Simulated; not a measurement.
## Single-point calculation, with input and output: C3H9Al

System: C3H9Al.
Method: SVWN5/cc-pVDZ, RKS.

A bond length was changed on purpose from its optimised value.

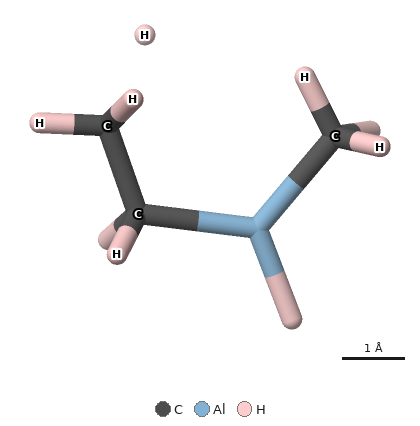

**Figure 1.** The input geometry (stick view, seen at a tilt). Sticks mark near contacts.

Summary:

| quantity | value |
| --- | --- |
| outcome | converged |
| total energy | −359.767343 hartree |
| basis functions | 105 |
| SCF solution under orbital rotations | stable |
| HOMO | −5.78 eV |
| LUMO | −3.51 eV |
| hardware | 1 thread of Arm Neoverse V1, 112 GiB of memory available, shared host |
| wall time | 8.4 s |
| peak memory | 0.32 GiB |

Input file:
```yaml
crystal:
  periodic: [false, false, false]
  atoms:
    - {symbol: C, position_ang: [-0.031149, 2.223391, -0.669579]}
    - {symbol: C, position_ang: [0.749751, 2.135391, 0.640321]}
    - {symbol: Al, position_ang: [1.675251, 0.445291, 1.010021]}
    - {symbol: C, position_ang: [1.617451, -1.074909, -0.217479]}
    - {symbol: H, position_ang: [0.616451, 2.069391, -1.537379]}
    - {symbol: H, position_ang: [-1.754200, 0.548300, -0.791900]}
    - {symbol: H, position_ang: [-0.517749, 3.194991, -0.800279]}
    - {symbol: H, position_ang: [1.498951, 2.937791, 0.692021]}
    - {symbol: H, position_ang: [0.087251, 2.339191, 1.493321]}
    - {symbol: H, position_ang: [2.504751, 0.312191, 2.367021]}
    - {symbol: H, position_ang: [1.035051, -0.881809, -1.121579]}
    - {symbol: H, position_ang: [1.188451, -1.954409, 0.275821]}
    - {symbol: H, position_ang: [2.628451, -1.365109, -0.524679]}
basis:
  gaussian:
    orbitals: cc-pVDZ
hamiltonian:
  xc: {name: SVWN5}
accuracy: high
output: {orbitals: {seedname: orbitals}}
```

Launched with:
```bash
dft run job.yaml --threads 1 --pin off --max-ram 2610MiB --events-out events.jsonl --progress --plain --runs-dir runs
```

Output:
```
Functional definition: SVWN5
  name "SVWN5"
  exchange = slater_x
  correlation = vwn5_c
2573 factors; integrals over basis functions are off by at most 3.9e-9 eV
mean field evaluation 1: about -9763.3739 eV, gradient 9.3e1 eV
mean field evaluation 2: about -9647.5063 eV, gradient 1.7e2 eV
mean field evaluation 4: about -9787.6767 eV, gradient 2.2e1 eV
mean field evaluation 8: about -9789.7002 eV, gradient 4.4e0 eV
mean field evaluation 16: about -9789.7681 eV, gradient 2.5e-3 eV
mean field -9789.76813074 eV, -359.7673430617 hartree, gradient 3.4e-8 eV, S^2 0.000000; 0 other end points of the search recorded, 0 dependent functions left out
reference -9789.76813510 eV, -359.7673432217 hartree; 20, 20 occupied and 85, 85 virtual orbitals, 2573 factors
Total energy: -9789.76813510 eV, -359.7673432217 hartree
```

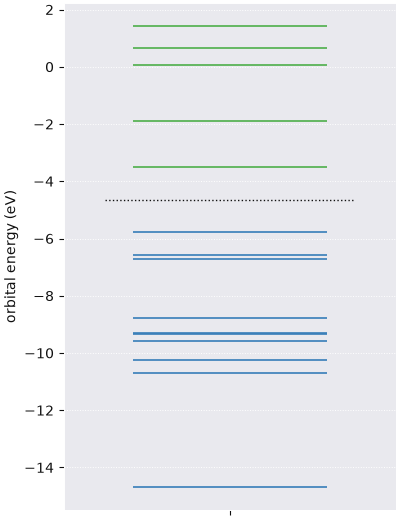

**Figure 2.** Orbital energies near the frontier; the dotted line parts filled from empty levels, and levels within 0.02 eV of each other stand side by side. Highest filled −5.78 eV, lowest empty −3.51 eV, 2.27 eV apart.
